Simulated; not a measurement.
GeH3ClF2: nudged elastic band

System: GeH3ClF2.
Method: RKS PBE/def2-SVP.

One setting was made poor on purpose. It belongs to a series of runs on one base structure; here: band between the two ends. Figures and captions count atoms from 1; the log counts them from 0 in places.

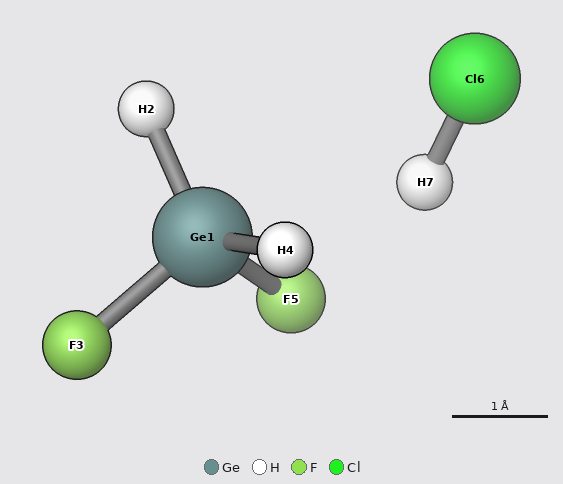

The structure as given in the input (ball-and-stick view, seen at a tilt; atoms are numbered from 1 in the order of the input). Sticks mark near contacts. Bond lengths as drawn: Cl–H 1.31 Å, F–Ge 1.75 to 1.78 Å and Ge–H 1.54 Å.

Input:
```yaml
crystal:
  periodic: [false, false, false]
  atoms:
    - { symbol: Ge, position_ang: [0.278872, 0.159899, 0.031668] }
    - { symbol: H, position_ang: [0.843479, 0.485445, 1.426024] }
    - { symbol: F, position_ang: [1.604997, -0.400668, -0.958455] }
    - { symbol: H, position_ang: [-0.511547, 1.196338, -0.786758] }
    - { symbol: F, position_ang: [-0.735675, -1.288621, 0.188771] }
    - { symbol: Cl, position_ang: [-2.642741, 0.387745, 1.868273] }
    - { symbol: H, position_ang: [-2.146186, -0.646238, 1.232477] }
basis:
  gaussian: { orbitals: def2-SVP }
hamiltonian:
  xc: pbe
neb:
  order_check: false
  images: 1
  f_tol: 0.05
  max_iterations: 60
  climbing: false
  final_atoms:
    - { symbol: Ge, position_ang: [-0.67500887, -0.41242993, -0.40658005] }
    - { symbol: H, position_ang: [0.51118843, 1.30488807, 2.31762595] }
    - { symbol: F, position_ang: [0.84932248, -1.03857287, 0.14942745] }
    - { symbol: H, position_ang: [-0.57619129, 1.09657991, -0.67762798] }
    - { symbol: F, position_ang: [-1.0051264, -1.27032467, -1.8833991] }
    - { symbol: Cl, position_ang: [-2.18884545, -0.9433297, 1.01673004] }
    - { symbol: H, position_ang: [-0.22413989, 1.15708919, 2.48582369] }
  initial_path:
    images:
      - { positions_ang: [[0.278872, 0.159899, 0.031668], [0.843479, 0.485445, 1.426024], [1.604997, -0.400668, -0.958455], [-0.511547, 1.196338, -0.786758], [-0.735675, -1.288621, 0.188771], [-2.642741, 0.387745, 1.868273], [-2.146186, -0.646238, 1.232477]] }
      - { positions_ang: [[-0.05383301, -0.08461124, -0.04792205], [0.17101744, 0.19008565, 1.81862126], [1.4522992, -0.2406674, -0.77581642], [-0.8010737, 1.12547199, -0.66144582], [-0.94700496, -1.48287163, -0.30397403], [-2.33328446, 0.1437559, 1.00190302], [-0.79692152, 0.24273673, 1.97063403]] }
      - { positions_ang: [[-0.67500887, -0.41242993, -0.40658005], [0.51118843, 1.30488807, 2.31762595], [0.84932248, -1.03857287, 0.14942745], [-0.57619129, 1.09657991, -0.67762798], [-1.0051264, -1.27032467, -1.8833991], [-2.18884545, -0.9433297, 1.01673004], [-0.22413989, 1.15708919, 2.48582369]] }
```

Hardware: 2 threads of Intel Xeon (Sapphire Rapids), 192 GiB of memory available, shared host.

Command:
```bash
dft run input.yaml --threads 2 --pin off --max-ram 3072MiB --backend cpu --events-out ev --progress --plain --runs-dir out
```

The program's output:
```
Engine: dft, x86_64-unknown-linux-gnu
Functional definition: PBE
  parameter kappa = 0.804
  parameter beta = 0.06672455060314922
  exchange = pbe_x(kappa = kappa, mu = beta*pi^2/3)
  correlation = pbe_c(beta = beta)
1016 factors; their error is unknown
mean field evaluation 1: about -74487.6279 eV, gradient 4.9e1 eV
mean field evaluation 2: about -74471.4965 eV, gradient 1.1e2 eV
mean field evaluation 4: about -74491.0673 eV, gradient 4.3e0 eV
mean field evaluation 8: about -74491.0247 eV, gradient 9.6e-2 eV
mean field -74491.02468434 eV, -2737.4946653196 hartree, gradient 6.4e-5 eV, S^2 0.000000; 0 other end points of the search recorded, 0 dependent functions left out
the calculation of the forces begins
reference -74491.02471521 eV, -2737.4946664540 hartree; 35, 35 occupied and 58, 58 virtual orbitals, 1016 factors
1016 factors; their error is unknown
mean field evaluation 16: about -74468.0515 eV, gradient 1.2e2 eV
mean field -74491.34624512 eV, -2737.5064824603 hartree, gradient 1.0e-5 eV, S^2 0.000000; 0 other end points of the search recorded, 0 dependent functions left out
[... from here on the field's lines of each further geometry are left out, up to the last ...]
NEB iter   1: max|band force component| = 3.491e0 eV/Å  barrier→ = 2.8491 eV  barrier← = 3.1706 eV  Δτ_max = 0.2000 Å  (76 SCF iters)
NEB iter   2: max|band force component| = 2.405e0 eV/Å  barrier→ = 2.1036 eV  barrier← = 2.4252 eV  Δτ_max = 0.1872 Å  (35 SCF iters)
NEB iter   3: max|band force component| = 1.023e0 eV/Å  barrier→ = 1.6938 eV  barrier← = 2.0154 eV  Δτ_max = 0.2000 Å  (35 SCF iters)
NEB iter   4: max|band force component| = 8.567e-1 eV/Å  barrier→ = 1.4833 eV  barrier← = 1.8049 eV  Δτ_max = 0.2000 Å  (35 SCF iters)
NEB iter   5: max|band force component| = 9.124e-1 eV/Å  barrier→ = 1.3199 eV  barrier← = 1.6414 eV  Δτ_max = 0.0988 Å  (35 SCF iters)
NEB iter   6: max|band force component| = 4.924e-1 eV/Å  barrier→ = 1.1394 eV  barrier← = 1.4609 eV  Δτ_max = 0.1933 Å  (30 SCF iters)
NEB iter   7: max|band force component| = 1.044e0 eV/Å  barrier→ = 0.8676 eV  barrier← = 1.1892 eV  Δτ_max = 0.0986 Å  (34 SCF iters)
NEB iter   8: max|band force component| = 7.044e-1 eV/Å  barrier→ = 0.6790 eV  barrier← = 1.0005 eV  Δτ_max = 0.0982 Å  (29 SCF iters)
NEB iter   9: max|band force component| = 6.316e-1 eV/Å  barrier→ = 0.5082 eV  barrier← = 0.8297 eV  Δτ_max = 0.0983 Å  (29 SCF iters)
NEB iter  10: max|band force component| = 4.001e-1 eV/Å  barrier→ = 0.3353 eV  barrier← = 0.6569 eV  Δτ_max = 0.0978 Å  (29 SCF iters)
NEB iter  11: max|band force component| = 3.933e-1 eV/Å  barrier→ = 0.1927 eV  barrier← = 0.5143 eV  Δτ_max = 0.1931 Å  (29 SCF iters)
NEB iter  12: max|band force component| = 3.140e-1 eV/Å  barrier→ = 0.0000 eV  barrier← = 0.3216 eV  Δτ_max = 0.1928 Å  (29 SCF iters)
NEB iter  13: max|band force component| = 3.180e-1 eV/Å  barrier→ = 0.0000 eV  barrier← = 0.3216 eV  Δτ_max = 0.1700 Å  (28 SCF iters)
NEB iter  14: max|band force component| = 2.240e-1 eV/Å  barrier→ = 0.0000 eV  barrier← = 0.3216 eV  Δτ_max = 0.0684 Å  (28 SCF iters)
NEB iter  15: max|band force component| = 1.348e-1 eV/Å  barrier→ = 0.0000 eV  barrier← = 0.3216 eV  Δτ_max = 0.1995 Å  (28 SCF iters)
NEB iter  16: max|band force component| = 2.005e-1 eV/Å  barrier→ = 0.0000 eV  barrier← = 0.3216 eV  Δτ_max = 0.0960 Å  (29 SCF iters)
NEB iter  17: max|band force component| = 9.740e-2 eV/Å  barrier→ = 0.0000 eV  barrier← = 0.3216 eV  Δτ_max = 0.0164 Å  (25 SCF iters)
NEB iter  18: max|band force component| = 5.848e-2 eV/Å  barrier→ = 0.0000 eV  barrier← = 0.3216 eV  Δτ_max = 0.0679 Å  (27 SCF iters)
the calculation of the forces begins
reference -74491.33687437 eV, -2737.5061380914 hartree; 35, 35 occupied and 58, 58 virtual orbitals, 1016 factors
1016 factors; their error is unknown
mean field -74491.33684325 eV, -2737.5061369478 hartree, gradient 8.9e-5 eV, S^2 0.000000; 1 other end points of the search recorded, 0 dependent functions left out
the calculation of the forces begins
reference -74491.33687437 eV, -2737.5061380914 hartree; 35, 35 occupied and 58, 58 virtual orbitals, 1016 factors
NEB iter  19: max|band force component| = 2.024e-2 eV/Å  barrier→ = 0.0000 eV  barrier← = 0.3216 eV  Δτ_max = 0.0000 Å  (53 SCF iters)
```

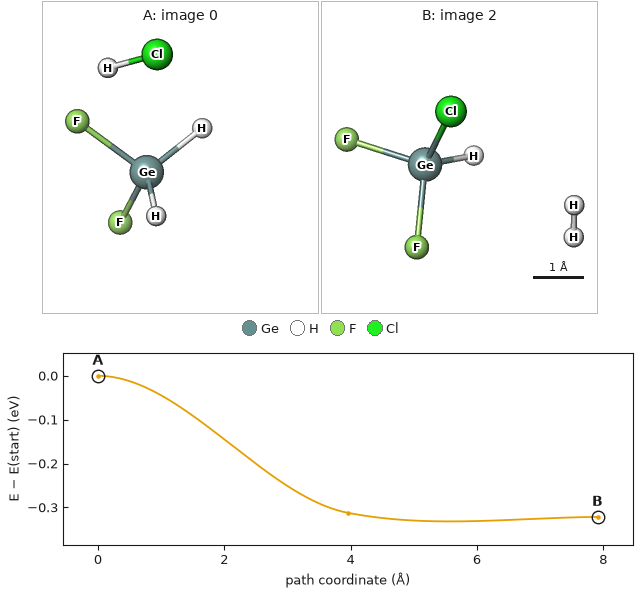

Images of the last band (counted from 0; ball-and-stick, seen at a tilt) above the energy along the path; the line is a cubic interpolation that uses the forces. No image lies above both ends; the end is 0.322 eV below the start. The path is 7.91 Å long. The band converged in 19 iterations.

```
Total energy: -74491.02471521 eV, -2737.4946664540 hartree
Atom 0 at     0.278872     0.159899     0.031668 Å, force     0.005050     0.007528     0.009472 eV/Å
Atom 1 at     0.843479     0.485445     1.426024 Å, force    -0.003049     0.001305    -0.003953 eV/Å
Atom 2 at     1.604997    -0.400668    -0.958455 Å, force     0.001494     0.001414    -0.004203 eV/Å
Atom 3 at    -0.511547     1.196338    -0.786758 Å, force     0.003019    -0.003602     0.000486 eV/Å
Atom 4 at    -0.735675    -1.288621     0.188771 Å, force    -0.007751    -0.007925    -0.004084 eV/Å
Atom 5 at    -2.642741     0.387745     1.868273 Å, force    -0.001883     0.001646    -0.000912 eV/Å
Atom 6 at    -2.146186    -0.646238     1.232477 Å, force     0.003121    -0.000367     0.003195 eV/Å
Dipole moment:     0.073860     0.272961     0.041542 e Å
this run last wrote the band of iteration 19 to [file]
```

The last band as extended XYZ (Å, eV, eV/Å):
```
7
Properties=species:S:1:pos:R:3:forces:R:3 image=0 energy=-74491.02468
Ge    0.2789    0.1599    0.0317    0.0050   0.0075   0.0095
H     0.8435    0.4854    1.4260   -0.0030   0.0013  -0.0040
F     1.6050   -0.4007   -0.9585    0.0015   0.0014  -0.0042
H    -0.5115    1.1963   -0.7868    0.0030  -0.0036   0.0005
F    -0.7357   -1.2886    0.1888   -0.0078  -0.0079  -0.0041
Cl   -2.6427    0.3877    1.8683   -0.0019   0.0016  -0.0009
H    -2.1462   -0.6462    1.2325    0.0031  -0.0004   0.0032
7
Properties=species:S:1:pos:R:3:forces:R:3 image=1 energy=-74491.33684
Ge   -0.7689    0.2236   -0.5267   -0.0203   0.0089  -0.0038
H     0.6486   -0.4544    2.4011   -0.0036  -0.0104   0.0101
F     0.8237    0.7110   -0.0199   -0.0047   0.0195   0.0316
H    -1.0505    0.7799   -1.9318   -0.0044  -0.0250  -0.0086
F    -0.7308   -1.5144   -0.5370   -0.0129  -0.0011  -0.0272
Cl   -2.2081    0.8489    0.9346    0.0094   0.0169  -0.0272
H    -0.0228   -0.7006    2.6816    0.0364  -0.0089   0.0251
7
Properties=species:S:1:pos:R:3:forces:R:3 image=2 energy=-74491.34624
Ge   -0.6750   -0.4124   -0.4066    0.0052  -0.0021   0.0004
H     0.5112    1.3049    2.3176   -0.0058  -0.0056   0.0040
F     0.8493   -1.0386    0.1494   -0.0065   0.0071   0.0000
H    -0.5762    1.0966   -0.6776    0.0028  -0.0078   0.0003
F    -1.0051   -1.2703   -1.8834   -0.0042   0.0023  -0.0026
Cl   -2.1888   -0.9433    1.0167    0.0023  -0.0026  -0.0013
H    -0.2241    1.1571    2.4858    0.0062   0.0088  -0.0008
```

Summary:

```tsv
quantity	value
outcome	converged
highest image above the start	0.000 eV
highest image above the end	0.322 eV
wall time	21 s (CPU time 40 s)
peak memory	0.16 GiB
```

Remarks:

A deliberately poor setting: few images. Whether the highest image is a saddle point, and of what order, was not checked.
